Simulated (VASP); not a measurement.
## Potential calculation, with input and output: Ge (part 1 of 2)

The run: potential calculation of Ge (4 atoms in the cell). Method and program: Kohn-Sham DFT of a periodic cell, LDA, VASP PAW LDA potentials, recommended, no spin polarisation (VASP 6.6.1).

The structure was built on a prototype by a generator; it need not be a known phase.

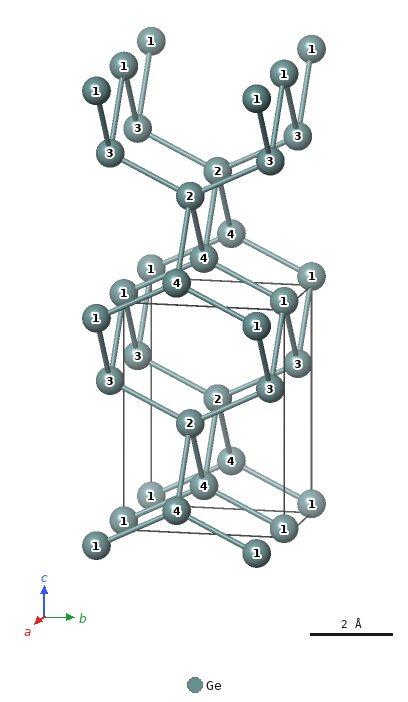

The structure (ball-and-stick view of the cell of the calculation, set on other vectors, repeated 2 × 1 × 2, seen slightly off an axis; atoms are numbered from 1 in the order of the input). Near neighbours in the crystal (not all of them lie inside the picture): Ge has 4 Ge at 2.24 to 2.39 Å.

INCAR
```
SYSTEM = Ge
PREC = Accurate
ENCUT = 220
EDIFF = 1E-6
ISMEAR = 0
SIGMA = 0.02
LREAL = .FALSE.
LASPH = .TRUE.
NELM = 100
ALGO = Fast
ISIF = 2
LWAVE = .FALSE.
LCHARG = .TRUE.
LVHAR = .TRUE.
```

KPOINTS
```
regular mesh
0
G
  3 2 3
  0 0 0
```

POSCAR
```
Ge                                      
1.0
    4.0393603286      0.0000000000      0.0000000000
    0.0000000000      5.7125181600      0.0000000000
    0.0000000000      0.0000000000      2.9672943023
  Ge            
     4
Direct
     0.0000000000000000    0.9604980710649001    0.0000000000000000
     0.5000000000000000    0.4604980710649004    0.5000000000000000
     0.0000000000000000    0.2895019289350996    0.5000000000000000
     0.5000000000000000    0.7895019289350999    0.0000000000000000
```

Command:
```bash
cat potpaw_LDA.64/Ge_d/POTCAR > POTCAR
mpirun -np 1 vasp_std > vasp.out
```

OSZICAR
```
N       E                     dE             d eps       ncg     rms          rms(c)
DAV:   1     0.341049400876E+03    0.34105E+03   -0.18998E+04   552   0.246E+03
DAV:   2     0.201765178563E+02   -0.32087E+03   -0.31764E+03   528   0.483E+02
DAV:   3    -0.164569623935E+02   -0.36633E+02   -0.36460E+02   627   0.127E+02
DAV:   4    -0.171757172533E+02   -0.71875E+00   -0.71846E+00   547   0.209E+01
DAV:   5    -0.171830429618E+02   -0.73257E-02   -0.73231E-02   645   0.193E+00    0.617E+00
RMM:   6    -0.167717610745E+02    0.41128E+00   -0.37691E-01   646   0.609E+00    0.328E+00
RMM:   7    -0.166333544390E+02    0.13841E+00   -0.32940E-01   649   0.537E+00    0.247E-01
RMM:   8    -0.166305442312E+02    0.28102E-02   -0.31279E-02   641   0.131E+00    0.139E-01
RMM:   9    -0.166308495831E+02   -0.30535E-03   -0.32592E-03   667   0.387E-01    0.998E-02
RMM:  10    -0.166309211342E+02   -0.71551E-04   -0.68051E-04   667   0.191E-01    0.214E-02
RMM:  11    -0.166309208598E+02    0.27436E-06   -0.22594E-04   656   0.110E-01    0.518E-03
RMM:  12    -0.166309265252E+02   -0.56653E-05   -0.60646E-05   712   0.510E-02    0.647E-03
RMM:  13    -0.166309272366E+02   -0.71143E-06   -0.10608E-05   563   0.243E-02    0.121E-03
RMM:  14    -0.166309274714E+02   -0.23484E-06   -0.32413E-06   436   0.128E-02
   1 F= -.16630927E+02 E0= -.16630927E+02  d E =-.470687E-18
```

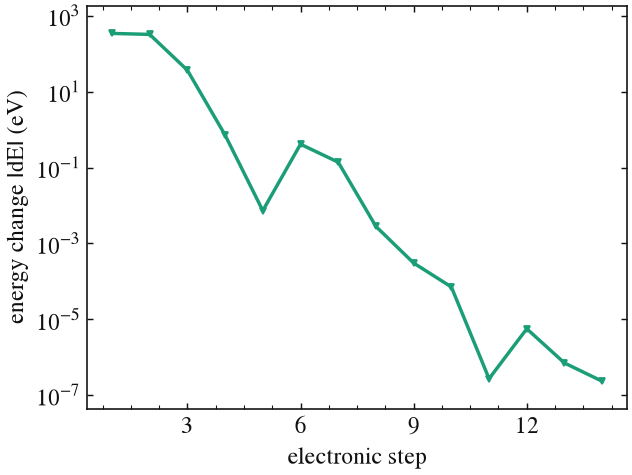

Convergence of the self-consistent field: energy change |dE| against the electronic step. It takes 14 electronic steps. The density is held fixed in the first few steps, and dE rises again when its update begins.

Parts of OUTCAR
```
SYSTEM = Ge
   PREC = Accurate
   ENCUT = 220
   EDIFF = 1E-6
   ISMEAR = 0
   LREAL = .FALSE.
   LASPH = .TRUE.
   NELM = 100
   ISIF = 2

 ion  position               nearest neighbor table
   1  0.000  0.960  0.000-   4 2.24   4 2.24   3 2.39   3 2.39
   2  0.500  0.460  0.500-   3 2.24   3 2.24   4 2.39   4 2.39
   3  0.000  0.290  0.500-   2 2.24   2 2.24   1 2.39   1 2.39
   4  0.500  0.790  0.000-   1 2.24   1 2.24   2 2.39   2 2.39

  LATTYP: Found a simple orthorhombic cell.
 ALAT       =     2.9672943023
 B/A-ratio  =     1.3612941343
 C/A-ratio  =     1.9251606272

  Lattice vectors:

 A1 = (   0.0000000000,   0.0000000000,   2.9672943023)
 A2 = (   4.0393603286,   0.0000000000,   0.0000000000)
 A3 = (   0.0000000000,   5.7125181600,   0.0000000000)

Analysis of symmetry for initial positions (statically):
=====================================================================
 Subroutine PRICEL returns following result:

  LATTYP: Found a body centered orthorhombic cell.
 ALAT       =     2.9672943023
 B/A-ratio  =     1.3612941343
 C/A-ratio  =     1.9251606272

  Lattice vectors:

 A1 = (  -2.0196801643,  -2.8562590800,  -1.4836471512)
 A2 = (   2.0196801643,  -2.8562590800,   1.4836471512)
 A3 = (  -2.0196801643,   2.8562590800,   1.4836471512)

   2 primitive cells build up your supercell.

 Routine SETGRP: Setting up the symmetry group for a
 simple orthorhombic supercell.

 Subroutine GETGRP returns: Found  8 space group operations
 (whereof  4 operations were pure point group operations)
 out of a pool of  8 trial point group operations.

The static configuration has the point symmetry C_2v.
 The point group associated with its full space group is D_2h.

Analysis of symmetry for dynamics (positions and initial velocities):
=====================================================================
 Subroutine PRICEL returns following result:

  LATTYP: Found a body centered orthorhombic cell.
 ALAT       =     2.9672943023
 B/A-ratio  =     1.3612941343
 C/A-ratio  =     1.9251606272

  Lattice vectors:

 A1 = (  -2.0196801643,  -2.8562590800,  -1.4836471512)
 A2 = (   2.0196801643,  -2.8562590800,   1.4836471512)
 A3 = (  -2.0196801643,   2.8562590800,   1.4836471512)

   2 primitive cells build up your supercell.

 Routine SETGRP: Setting up the symmetry group for a
 simple orthorhombic supercell.

 Subroutine GETGRP returns: Found  8 space group operations
 (whereof  4 operations were pure point group operations)
 out of a pool of  8 trial point group operations.

The dynamic configuration has the point symmetry C_2v.
 The point group associated with its full space group is D_2h.

 Subroutine INISYM returns: Found  8 space group operations
 (whereof  4 operations are pure point group operations),
 and found     2 'primitive' translations

----------------------------------------------------------------------------------------

                                     Primitive cell

  volume of cell :      34.2350

  direct lattice vectors                    reciprocal lattice vectors
    -2.019680164 -2.856259080 -1.483647151    -0.247563950 -0.175054148  0.000000000
     2.019680164 -2.856259080  1.483647151    -0.000000000 -0.175054148  0.337007354
    -2.019680164  2.856259080  1.483647151    -0.247563950  0.000000000  0.337007354

  length of vectors
     3.799806938  3.799806938  3.799806938     0.303202679  0.379760334  0.418164879

  position of ions in fractional coordinates (direct lattice)
     0.039501929  0.039501929  0.000000000
     0.710498071  0.210498071  0.500000000

  ion indices of the primitive-cell ions
   primitive index   ion index
                 1           1
                 2           4

----------------------------------------------------------------------------------------

 KPOINTS: regular mesh

Automatic generation of k-mesh.
 Grid dimensions read from file:
 generate k-points for:    3    2    3

 Generating k-lattice:

  Cartesian coordinates                     Fractional coordinates (reciprocal lattice)
     0.082521317  0.000000000  0.000000000     0.333333333  0.000000000  0.000000000
     0.000000000  0.087527074  0.000000000     0.000000000  0.500000000  0.000000000
     0.000000000  0.000000000  0.112335785     0.000000000  0.000000000  0.333333333

  Length of vectors
     0.082521317  0.087527074  0.112335785

  Shift w.r.t. Gamma in fractional coordinates (k-lattice)
     0.000000000  0.000000000  0.000000000

 Subroutine IBZKPT returns following result:
 ===========================================

 Found      8 irreducible k-points:

 Following reciprocal coordinates:
            Coordinates               Weight
  0.000000  0.000000  0.000000      1.000000
  0.333333  0.000000  0.000000      2.000000
  0.000000  0.500000  0.000000      1.000000
  0.333333  0.500000  0.000000      2.000000
  0.000000  0.000000  0.333333      2.000000
  0.333333  0.000000  0.333333      4.000000
  0.000000  0.500000  0.333333      2.000000
  0.333333  0.500000  0.333333      4.000000
   k-points           NKPTS =      8   k-points in BZ     NKDIM =      8   number of bands    NBANDS=     33
   number of dos      NEDOS =    301   number of ions     NIONS =      4
   total plane-waves  NPLWV =   7840
   dimension x,y,z NGX =    20 NGY =   28 NGZ =   14
   dimension x,y,z NGXF=    40 NGYF=   56 NGZF=   28
   ions per type =               4
   NGX,Y,Z   is equivalent  to a cutoff of   8.23,  8.15,  7.84 a.u.
   NGXF,Y,Z  is equivalent  to a cutoff of  16.46, 16.30, 15.69 a.u.
 SYSTEM =  Ge
   PREC   = accura    normal or accurate (medium, high low for compatibility)
   ISTART =      0    job   : 0-new  1-cont  2-samecut
   ICHARG =      2    charge: 1-file 2-atom 10-const
   ISPIN  =      1    spin polarized calculation?
   LNONCOLLINEAR =      F non collinear calculations
   LSORBIT =      F    spin-orbit coupling
   LASPH  =      T    aspherical Exc in radial PAW
   ENCUT  =  220.0 eV  16.17 Ry    4.02 a.u.   4.89  6.91  3.59*2*pi/ulx,y,z
   NELM   =    100;   NELMIN=  2; NELMDL= -5     # of ELM steps
   EDIFF  = 0.1E-05   stopping-criterion for ELM
   LREAL  =      F    real-space projection
   EDIFFG = 0.1E-04   stopping-criterion for IOM
   NSW    =      0    number of steps for IOM
   IBRION =     -1    ionic relax: 0-MD 1-quasi-New 2-CG
   NFREE  =      0    steps in history (QN), initial steepest desc. (CG)
   ISIF   =      2    stress and relaxation
   ISYM   =      2    0-nonsym 1-usesym 2-fastsym
   POTIM  = 0.5000    time-step for ionic-motion
   TEBEG  =    0.0;   TEEND  =   0.0 temperature during run
   PSTRESS=    0.0 pullay stress
   NELECT =      56.0000    total number of electrons
   NUPDOWN=      -1.0000    fix difference up-down
   EMIN   =  10.00;   EMAX   =-10.00  energy-range for DOS
   EFERMI =   0.00;   METHOD = LEGACY
   ISMEAR =     0;   SIGMA  =   0.02  broadening in eV -4-tet -1-fermi 0-gaus
   EFERMI_NEDOS =   21; number of points for ismear=-14 and -15
   IALGO  =     68    algorithm
   IMIX   =      4    mixing-type and parameters
     AMIX     =   0.40;   BMIX     =  1.00
     AMIX_MAG =   1.60;   BMIX_MAG =  1.00
  volume/ion in A,a.u.               =      17.12       115.51
  Fermi-wavevector in a.u.,A,eV,Ry     =   1.530984  2.893140 31.890847  2.343911
  Thomas-Fermi vector in A             =   2.638391
   LORBIT       =      0    0 simple, 1 ext, 2 COOP (PROOUT), +10 PAW based schemes
   GGA     = CA    functional components
   LHFCALC =     F    Hartree Fock is set to
   AEXX    =    0.0000 exact exchange contribution
   IVDW    =     0    specifies the selected vdW correction
   LEPSILON=     F    determine dielectric tensor
   LRPA    =     F    only Hartree local field effects (RPA)
 non-spin polarized calculation
 RMM-DIIS sequential band-by-band and
 Gauss-broadening in eV      SIGMA  =   0.02
  energy-cutoff  :      220.00
  volume of cell :       68.47
 maximum number of plane-waves:       516
 NGX is ok and might be reduce to    20
   NGX =  9   NGY = 13   NGZ =  7

 number of electron      55.9999891 magnetization

 Free energy of the ion-electron system (eV)
  ---------------------------------------------------
  ext. energy  EPLUGINS =         0.00000000
  ---------------------------------------------------
  free energy    TOTEN  =       -16.63092747 eV

  energy without entropy =      -16.63092747  energy(sigma->0) =      -16.63092747

 E-fermi :   8.3968     XC(G=0): -11.7997     alpha+bet :-13.6570

 val. band max:        8.2775827910   @ k =   0.0000   0.0000   0.3333
 cond. band min:       8.6551493111   @ k =   0.3333   0.5000   0.3333
 fundamental gap:      0.3775665200
 Fermi energy:         8.3967775582
```

The VASP run behind this (4 atoms in its input) took 3.4 s of wall time on one MPI rank of Intel Xeon 6975P-C (Granite Rapids). The host was shared with other jobs.
